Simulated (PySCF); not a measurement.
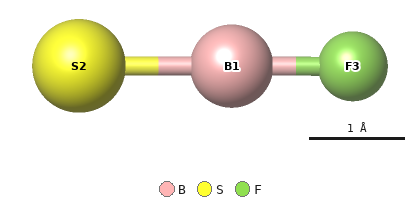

*The structure as given in the input (ball-and-stick view, seen on its broad side; atoms are numbered from 1 in the order of the input).*

Bond lengths as drawn: B–F 1.28 Å and B–S 1.61 Å.

**Frequency calculation of BSF**

System: BSF.
Method: RKS PBE0-D4/def2-TZVP, density fitting (PySCF 2.14.0).

The geometry comes from this level: PBE0-D4/def2-TZVP.

Input
```python
import json, numpy as np
from pyscf import gto, scf, dft, mp, cc
EV, BOHR = 27.211386245988, 0.529177210903
mol = gto.M(atom="""
B -0.442842 -0.333064 -1.114481
S 0.286715 -1.760691 -1.252926
F -1.022416 0.800368 -1.004531
""", basis="def2-tzvp", charge=0, spin=0, max_memory=7225, verbose=0)
def mean_field(mol, dm=None):
    mf = dft.RKS(mol, xc="pbe0").density_fit()
    mf.conv_tol = 1e-9; mf.grids.level = 4
    mf.kernel(dm0=dm)
    if not mf.converged: mf = mf.newton().run(mf.mo_coeff, mf.mo_occ)
    assert mf.converged
    return mf
def d4(mol):
    from pyscf.dispersion.dftd4 import DFTD4Dispersion
    real = gto.M(atom=[(mol.atom_pure_symbol(i), mol.atom_coord(i)) for i in range(3)], unit='B', charge=mol.charge, spin=None, basis='def2-svp', verbose=0)
    r = DFTD4Dispersion(real, xc="pbe0", atm=True).get_dispersion(grad=True); return r["energy"], r["gradient"]
def energy_and_gradient(mol, dm=None):
    mf = mean_field(mol, dm); e, g = d4(mol)
    return mf, (mf.e_tot + e) * EV, (mf.nuc_grad_method().kernel()[:3] + g) * EV / BOHR
out = {}
from pyscf.hessian import thermo
mf = mean_field(mol); n = mol.natm; h = mf.Hessian().kernel(); x0 = mol.atom_coords()
for i in range(n):
    for a in range(3):
        g = []
        for s in (1, -1):
            x = x0.copy(); x[i, a] += s * 0.005; g.append(d4(mol.set_geom_(x, unit='B', inplace=False))[1])
        h[i, :, a, :] += (g[0] - g[1]) / 0.01
for i in range(n): h[i, i] -= h[i].sum(0)  # translational sum rule: the analytic Hessian lacks the grid's response
w = thermo.harmonic_analysis(mol, h, imaginary_freq=False)['freq_wavenumber']; r = w[w > 0] * 1.239842e-4; T = [298.15, 498.15, 698.15, 898.15]
print("Vibrations: " + " ".join(f"{a:.2f}" for a in w) + f" cm⁻¹, zero-point energy {r.sum() / 2:.6f} eV")
A = [r.sum() / 2 + 8.617333e-5 * t * np.log(1 - np.exp(-r / 8.617333e-5 / t)).sum() for t in T]
out.update(energy=(mf.e_tot + d4(mol)[0]) * EV, converged=True, hessian=(h.transpose(0, 2, 1, 3).reshape(3 * n, -1) * EV / BOHR**2).round(5).tolist(), temperatures=T, free_energy=A)
out['s2'] = mf.spin_square()[0]; out['nelec'] = mol.nelec
print(f"Total energy {out['energy']:.6f} eV, <S^2> {out['s2']:.4f}")
json.dump(out, open("out.json", "w"), default=float)
```

Command:
```bash
OMP_NUM_THREADS=4 python run.py
```

Log
```
Vibrations: 423.60 423.64 756.46 1706.16 cm⁻¹, zero-point energy 0.205185 eV
Total energy -14224.819954 eV, <S^2> 0.0000
```

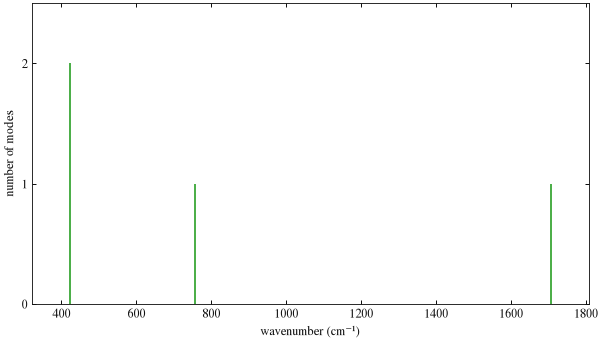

*Harmonic vibrational wavenumbers from the force constants; neighbouring modes closer than 6 cm⁻¹ are counted in one stick.*

4 modes from 424 to 1706 cm⁻¹, none imaginary.

Results in brief

- outcome: converged
- total energy: −14224.8200 eV
- hardware: 4 threads of Arm Neoverse N1, 23 GiB of memory available, shared host
- wall time: 30 s (CPU time 1.7 min)
- peak memory: 1.3 GiB
